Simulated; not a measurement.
# Dielectric response of AlAs (110) films, part 5 of 5

Wanted: ε of zincblende AlAs (110) by finite fields on slabs, and the band edges against the vacuum where run.

Plane-wave DFT, PBE, built-in PAW (the session's first sound run).

So far. Step 26 (The bulk crystal): The gap is 1.44 eV. Step 27 (Band edges against the vacuum, levels PBE): The program warns that the averaged potential varies by 0.06 eV in the slab's middle, which these edges carry as an error.

### Step 28. The bulk with HSE06, k-mesh 6×6×6

This step: plane-wave DFT, HSE06, built-in PAW.

System of this step: zincblende AlAs. The structure is cubic, space group F-43m (No. 216). The conventional cell has a = 5.660 Å, b = 5.660 Å, c = 5.660 Å, α = 90.00°, β = 90.00°, γ = 90.00°. Al has 4 As at 2.45 Å nearest. As has 4 Al at 2.45 Å nearest. Farther neighbours are not listed.

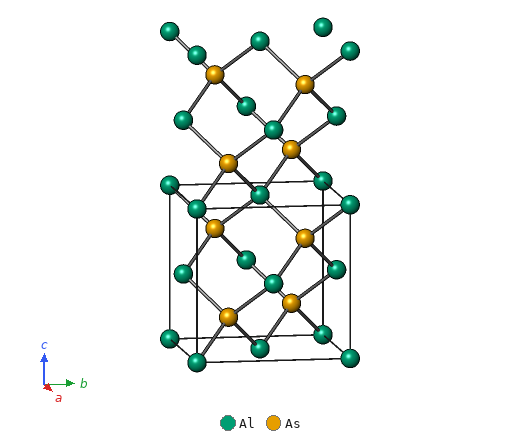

The cell of this step (aluminium teal, arsenic orange). Bonds to atoms that aren't drawn are left out. 1×1×2 conventional cells are drawn. Some periodic images of atoms are drawn too.

A hybrid functional removes part of the gap error, and is affordable in the small bulk cell.

Contents of input.yaml:

```yaml
crystal:
  lattice:
    - [0.0, 2.83, 2.83]
    - [2.83, 0.0, 2.83]
    - [2.83, 2.83, 0.0]
  atoms:
    - { symbol: Al, position: [0.0, 0.0, 0.0] }
    - { symbol: As, position: [0.25, 0.25, 0.25] }
kpoints:
  mp_grid: { grid: [6, 6, 6] }
hamiltonian:
  xc: hse06
scf:
  occupations: { method: fixed }
  convergence: { dr2_threshold: 1.0e-08 }
output:
  eigenvalues: true
checkpoint:
  write: bulk-hse.run
  compress: false
  write_wavefunctions: false
```

On the command line:

```console
$ dft run input.yaml --threads 4 --pin off --max-ram 8192MiB --backend cpu --events-out ev --progress --plain --runs-dir out
```

Numbers of over 12 decimals in the logs are rounded to 6 here.

Log:

```text
[...]
davidson cushion auto → on  (no smearing: the cushion is to keep the highest requested band from converging to the state above it; pin scf.eigensolver.cushion to override)
Crystal: 2 atoms, lattice volume = 45.330 Å³
Basis set: ecut = 420 eV, 893 PW (Γ)
Bands: 13, of which v1, the nominal top of the filled ones, is band 9 counted from 1 (8 counted from 0)
Symmetry: 24 space group operations
[...]
k-points: 16 of 216 (time reversal used)
[...]
SCF iter   1: F=—  HF=-5394.588822 eV  |F-HF|=—  |Δ(HF+E_count)|=         —  Δρ=1.36e-3  dr2=1.67e-3  ethr=1.77e-3  ⟨swp⟩=6.8  Hψ=941  notcnv=0
[...]
SCF iter   2: F=-5394.588576 eV  HF=-5394.588579 eV  |F-HF|=3.22e-6  |Δ(HF+E_count)|=   2.42e-4  Δρ=4.57e-4  dr2=9.63e-5  ethr=5.33e-7  ⟨swp⟩=3.2  Hψ=1227  notcnv=0  defer=1
SCF 1 stopped early in 2 iterations: F = -5394.588576 eV  dr2 = 9.63e-5
[...]
Exchange kernel: α = 0.2500, screened, ω = 0.2079 Å⁻¹, Wigner–Seitz truncation, v(0) = 1046.6363 eV·Å³, q-mesh 6×6×6, nearest image of the exchange supercell L = 24.01 Å, pair-density grid 15×15×15, without the augmentation charges, whose exchange is taken in its separable form by FFT convolution over the k-point mesh (sized by the pseudopotential files, 24×24×24 at the most), smooth part of the exact exchange by density-matrix convolution
Frozen-core exchange: fock
SCF iter   1: F=—  HF=-5396.326271 eV  |F-HF|=—  |Δ(HF+E_count)|=         —  Δρ=4.15e-3  dr2=5.77e-3  ethr=5.35e-6  ⟨swp⟩=6.7  Hψ=1028  notcnv=0
[...]
SCF iter   7: F=-5396.321277 eV  HF=-5396.321277 eV  |F-HF|=3.58e-7  |Δ(HF+E_count)|=   4.59e-5  Δρ=5.31e-5  dr2=8.93e-7  ethr=1.02e-9  ⟨swp⟩=5.1  Hψ=931  notcnv=0  defer=1
SCF 2 stopped early in 7 iterations: F = -5396.321277 eV  dr2 = 8.93e-7
hybrid outer 1: dexx = +4.458e-3 eV, tail = 4.25e-5 eV
[...]
Frozen-core exchange: fock
SCF iter   1: F=—  HF=-5396.321504 eV  |F-HF|=—  |Δ(HF+E_count)|=         —  Δρ=4.83e-5  dr2=4.66e-7  ethr=1.18e-6  ⟨swp⟩=2.1  Hψ=482  notcnv=0
[...]
SCF iter   4: F=-5396.321504 eV  HF=-5396.321504 eV  |F-HF|=1.40e-10  |Δ(HF+E_count)|=   4.45e-9  Δρ=9.70e-7  dr2=5.48e-10  ethr=6.09e-11  ⟨swp⟩=3.0  Hψ=589  notcnv=0
SCF 3 converged in 4 iterations: F = -5396.321504 eV  dr2 = 5.48e-10
hybrid outer 2: dexx = +2.295e-7 eV, tail = 9.01e-9 eV, Δε = 1.94e-3 eV (about 6.72e-5 eV left of the loop's levels)
hybrid SCF converged: 2 outer / 11 inner (+2 warm-up), last move |dexx| = 2.30e-7 eV, tail = 9.01e-9 eV
[...]
Free energy (F): -5396.321504 eV
Frozen-core exchange: fock
[...]
Internal energy: -5396.321504 eV  (E = F + TS)
E sigma→0 (E₀):  -5396.321504 eV
Fermi energy:    5.930232 eV
[...]
--- Band table (eV; the first three rows and the last of 16) ---
  k-point 0: bands = [... 5 lower, -7.1261, 5.9302, 5.9302, 5.9302, 8.8873, 11.0907, 11.0907, 11.0907]
  k-point 1: bands = [... 5 lower, -6.8257, 3.7271, 5.6494, 5.6494, 9.6201, 11.5577, 11.5577, 12.0522]
  k-point 2: bands = [... 5 lower, -6.0613, 1.0412, 5.2112, 5.2112, 9.1092, 11.6802, 11.6802, 14.4560]
  k-point 15: bands = [... 5 lower, -4.8691, 0.2411, 2.7376, 3.0279, 9.8303, 10.8658, 14.1201, 14.8366]
```

Wall time 6.1 s (4 threads of Arm Neoverse V1, shared host); peak memory 1.3 GiB; 21 s of CPU time.

Numbers from this step:

* gap on the k-mesh: 2.077 eV

The gap is 2.08 eV.

### Step 29. Band edges against the vacuum, levels HSE06

This step: plane-wave DFT, PBE, built-in PAW; band edges against the vacuum, bulk levels by HSE06.

System of this step: AlAs (110), 12 units. The cell holds 24 atoms: 12 Al and 12 As. Its edges and angles: a = 4.002 Å, b = 5.660 Å, c = 40.012 Å, α = 90.0°, β = 90.0°, γ = 90.0°. It derives from AlAs (zincblende AlAs). Vacuum lies along c.

The same line-up with the hybrid's levels.

Contents of align.yaml:

```yaml
surface:
  bulk: { run: bulk.run, levels_from: { run: bulk-hse.run } }
  slab: { run: end12.run, axis: 3 }
  face: plus
  period: 2.00111
```

On the command line:

```console
$ dft align-bands align.yaml -- --threads 4 --pin off
```

Log:

```text
plus face
ionisation energy 5.597 eV
electron affinity 3.520 eV
  bulk: levels by hse06 on the potential of pbe; from 19.01 to 21.01 Å its average varies by 0.0554 eV and climbs by -0.0000; the bulk's density to 1.97 % (its layers are strained against the bulk's: take a thicker slab or side, or run the bulk at their strain)
  vacuum: slopes by 0.0000 eV/Å; line-up 6.4120 eV
  of the bulk's run: of the levels' run: its band edges are its mesh's, and a band can turn off it. A run with kpoints.band_path: { path: [VBM, CBM], npoints: 1 } finds the zone's; its band edges are of a coarser mesh than the slab's or the interface's, whose density can shift them: a run under levels_from is taken as it is
[...]
```

It took 0.09 s on 4 threads.

Numbers from this step:

```yaml
ionisation_energy: 5.597 eV
electron_affinity: 3.520 eV
```

Check by hand: ionisation energy less affinity, 5.60 − (3.52) = 2.08 eV, is the bulk gap at this level.

The program warns that the averaged potential varies by 0.06 eV in the slab's middle, which these edges carry as an error.

### Step 30. Varying the input: kpoints.mp_grid.shift = [0.5, 0.5, 0.0]

This step: plane-wave DFT, PBE, built-in PAW.

System of this step: AlAs (110), 5 units. The cell holds 10 atoms: 5 Al and 5 As. Cell: a = 4.002 Å, b = 5.660 Å, c = 26.004 Å, α = 90.0°, β = 90.0°, γ = 90.0°. It derives from AlAs (zincblende AlAs). Vacuum lies along c.

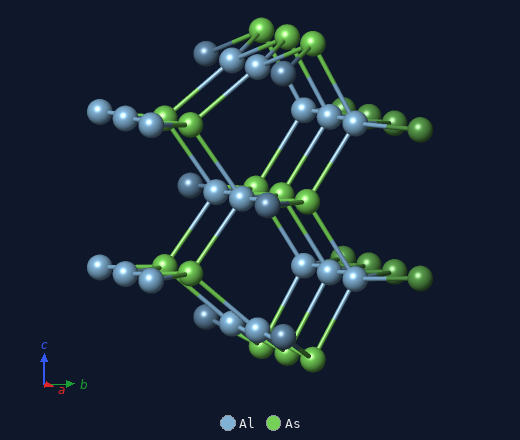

The cell of this step (aluminium light blue, arsenic green). 2×1×1 cells are drawn. Some periodic images of atoms are drawn too.

A run with a changed input: it repeats the earlier run at 0.1 V/Å, 5 units with kpoints.mp_grid.shift to [0.5, 0.5, 0.0].

Contents of input.yaml:

```yaml
crystal:
  lattice:
    - [4.00222438, 0.0, 0.0]
    - [0.0, 5.66, 0.0]
    - [0.0, 0.0, 26.004448763]
  atoms:
    - { symbol: Al, position: [0.5, 0.5557587275, 0.3617004831] }
    - { symbol: As, position: [0.0, 0.7637780733, 0.3340315377] }
    - { symbol: Al, position: [0.0, -0.0285535272, 0.4182844293] }
    - { symbol: As, position: [0.5, 0.2267150421, 0.4219222561] }
    - { symbol: Al, position: [0.5, 0.4782742387, 0.500000003] }
    - { symbol: As, position: [0.0, 0.7363292916, 0.499999996] }
    - { symbol: Al, position: [0.0, -0.0285535652, 0.5817155709] }
    - { symbol: As, position: [0.5, 0.2267149997, 0.5780777454] }
    - { symbol: Al, position: [0.5, 0.555758691, 0.6382995163] }
    - { symbol: As, position: [0.0, 0.7637780285, 0.6659684621] }
kpoints:
  mp_grid: { grid: [8, 6, 1], shift: [0.5, 0.5, 0.0] }
hamiltonian:
  xc: pbe
scf:
  occupations: { method: fixed }
  convergence: { dr2_threshold: 1.0e-10 }
efield:
  axis: 3
  dipole_correction: true
  ramp_position: 0.97
  ramp_width: 0.06
  amplitude: 0.1
output:
  write_potential: true
  write_density: true
  volumetric_format: npy
```

On the command line:

```console
$ dft run input.yaml --threads 4 --pin off --max-ram 8192MiB --backend cpu --events-out ev --progress --plain --runs-dir out
```

Log:

```text
[...]
Crystal: 10 atoms, lattice volume = 589.068 Å³
Basis set: ecut = 420 eV, 11581 PW (Γ)
Bands: 55, of which v1, the nominal top of the filled ones, is band 45 counted from 1 (44 counted from 0)
Symmetry: 2 space group operations
k-points: 12 of 48 (time reversal used)
[...]
SCF iter   1: F=—  HF=-26972.577983 eV  |F-HF|=—  |Δ(HF+E_count)|=         —  Δρ=2.41e-2  dr2=5.69e0  ethr=3.10e-3  p=0.132 e·Å  D=4.06e-2 V/Å  ΔV_dip=-1.06 eV  dr2_dipole=9.90e-4  V_vac-E_F(+/−)=7.84/6.52 eV  ⟨swp⟩=5.2  Hψ=2226  notcnv=0  defer=92
[...]
SCF iter  13: F=-26971.039587 eV  HF=-26971.039587 eV  |F-HF|=1.42e-10  |Δ(HF+E_count)|=   1.02e-9  Δρ=8.34e-8  dr2=4.96e-11  ethr=1.00e-12  p=0.125 e·Å  D=3.83e-2 V/Å  ΔV_dip=-1.00 eV  dr2_dipole=6.44e-15  V_vac-E_F(+/−)=6.09/4.71 eV  ⟨swp⟩=14.6  Hψ=2793  notcnv=0
SCF 1 converged in 13 iterations: F = -26971.039587 eV  dr2 = 4.96e-11
[...]
SCF converged after 13 iterations
[...]
Free energy (F): -26971.039587 eV
[...]
Internal energy: -26971.039587 eV  (E = F + TS)
E sigma→0 (E₀):  -26971.039587 eV
Fermi energy:    -0.939571 eV
Dipole field:    D = 0.038285 V/Å  (p = 0.124632 e·Å, saw-weighted, corrected)
Work function:   not extracted (applied field tilts the vacuum); planar V_es + V_field profile in the machine report
[...]
--- Band table (eV; the first three rows and the last of 12) ---
  k-point 0: bands = [... 41 lower, -1.3133, -1.2653, -1.1787, -0.9396, 1.0179, 1.3766, 1.6907, 2.0768, ... 6 higher]
  k-point 1: bands = [... 41 lower, -1.5498, -1.4118, -1.1375, -1.0596, 1.1839, 1.7380, 1.8469, 1.9821, ... 6 higher]
  k-point 2: bands = [... 41 lower, -1.6695, -1.6065, -1.2796, -1.1824, 1.4455, 1.5389, 1.9085, 2.1865, ... 6 higher]
  k-point 11: bands = [... 41 lower, -2.0826, -1.7991, -1.3791, -1.2781, 0.9074, 1.5121, 2.0310, 2.4491, ... 6 higher]
```

It took 18 s on 4 threads; peak memory 1.1 GiB.

This step gave:

* gap on the k-mesh: 1.115 eV
* dipole along the normal: 0.1246 e·Å

| quantity | this run | earlier run | difference |
| --- | --- | --- | --- |
| dipole along the normal (e·Å) | 0.1246 | 0.1246 | 3.1e-6 |
| gap on the k-mesh (eV) | 1.115 | 0.7237 | 0.39 |

What moves beyond 0.01 in its unit (for the dipole 0.5 % and 5e-5 e·Å): gap on the k-mesh (+0.392 eV).

### Step 31. The same run with other settings

Another changed input: it repeats the earlier run at 0.1 V/Å, 5 units with scf.algorithm to density_mixing and kpoints.mp_grid.grid from [8, 6, 1] to [10, 8, 1].

Changes to input.yaml since step 30:

```diff
@@ -17,3 +17,3 @@
 kpoints:
-  mp_grid: { grid: [8, 6, 1], shift: [0.5, 0.5, 0.0] }
+  mp_grid: { grid: [10, 8, 1] }
 hamiltonian:
@@ -23,2 +23,3 @@
   convergence: { dr2_threshold: 1.0e-10 }
+  algorithm: density_mixing
 efield:
```

Log:

```text
[...]
Crystal: 10 atoms, lattice volume = 589.068 Å³
Basis set: ecut = 420 eV, 11581 PW (Γ)
Bands: 55, of which v1, the nominal top of the filled ones, is band 45 counted from 1 (44 counted from 0)
Symmetry: 2 space group operations
k-points: 30 of 80 (time reversal used)
[...]
SCF iter   1: F=—  HF=-26972.576571 eV  |F-HF|=—  |Δ(HF+E_count)|=         —  Δρ=2.41e-2  dr2=5.69e0  ethr=3.10e-3  p=0.132 e·Å  D=4.06e-2 V/Å  ΔV_dip=-1.06 eV  dr2_dipole=9.79e-4  V_vac-E_F(+/−)=7.68/6.36 eV  ⟨swp⟩=5.3  Hψ=5559  notcnv=0  defer=229
[...]
SCF iter  14: F=-26971.037266 eV  HF=-26971.037266 eV  |F-HF|=4.37e-11  |Δ(HF+E_count)|=  1.02e-10  Δρ=4.19e-8  dr2=8.14e-12  ethr=1.00e-12  p=0.125 e·Å  D=3.83e-2 V/Å  ΔV_dip=-1.00 eV  dr2_dipole=3.48e-13  V_vac-E_F(+/−)=5.88/4.50 eV  ⟨swp⟩=15.1  Hψ=6159  notcnv=0
SCF 1 converged in 14 iterations: F = -26971.037266 eV  dr2 = 8.14e-12
[...]
SCF converged after 14 iterations
[...]
Free energy (F): -26971.037266 eV
[...]
Internal energy: -26971.037266 eV  (E = F + TS)
E sigma→0 (E₀):  -26971.037266 eV
Fermi energy:    -0.729819 eV
Dipole field:    D = 0.038284 V/Å  (p = 0.124631 e·Å, saw-weighted, corrected)
Work function:   not extracted (applied field tilts the vacuum); planar V_es + V_field profile in the machine report
[...]
--- Band table (eV; the first three rows and the last of 30) ---
  k-point 0: bands = [... 41 lower, -1.2979, -1.1523, -1.0264, -0.7298, 0.8522, 1.0912, 1.4517, 1.8947, ... 6 higher]
  k-point 1: bands = [... 41 lower, -1.3158, -1.1839, -1.0739, -0.8411, 0.9105, 1.3527, 1.4927, 1.9672, ... 6 higher]
  k-point 2: bands = [... 41 lower, -1.4519, -1.2088, -1.1223, -1.0656, 1.0579, 1.5497, 1.6884, 1.8431, ... 6 higher]
  k-point 29: bands = [... 41 lower, -2.2590, -1.8698, -1.2976, -1.2597, 0.8053, 1.6679, 2.0961, 2.4994, ... 6 higher]
```

Wall time 42 s (4 threads); peak memory 1.5 GiB.

Numbers from this step:

```
gap on the k-mesh : 0.7240 eV
```

| quantity | this run | earlier run | difference |
| --- | --- | --- | --- |
| dipole along the normal (e·Å) | 0.1246 | 0.1246 | 1.9e-6 |
| gap on the k-mesh (eV) | 0.7240 | 0.7237 | 2.3e-4 |

Nothing in the table moves by 0.01 in its unit (for the dipole 0.5 % and 5e-5 e·Å).

### Step 32. What came out

| Property | Result |
| --- | --- |
| electronic ε from the thickness series | 9.52 |
| static ε from the thickness series | 11.5 |
| local electronic ε, middle of 12 units | 9.57 |
| ionisation energy, levels by PBE | 5.16 eV |
| electron affinity, levels by PBE | 3.71 eV |
| ionisation energy, levels by HSE06 | 5.60 eV |
| electron affinity, levels by HSE06 | 3.52 eV |

The films give an electronic ε of 9.52 and a static ε of 11.5. The slope of the series and the field inside the thickest film give 9.52 and 9.57, in agreement. Ions raise ε from 9.52 to 11.5. The static value rests on two thicknesses alone. HSE06 levels deepen the valence edge by 0.44 eV on the same PBE surface dipole. The alignment warns that the averaged potential still varies by 0.06 eV in the slab's middle, which the band edges carry as an error. The in-plane lattice constants are held at typed bulk values. Semilocal functionals tend to overestimate the electronic ε a little.

[Logs are printed without paths, hosts, clocks, repeated set-up lines and the standing remarks that a program may print on its own settings, such as how far it seeks lower states.]

[Hosts, paths, dates, database ids (printed as entryN), source tags and the programs' standing remarks are cut or masked in the printed files.]

[Maps of the electrostatic potential energy from the program leave out the sawtooth potential of an applied field or a dipole correction, so their vacuum need not be flat; planar profiles and work functions include it.]
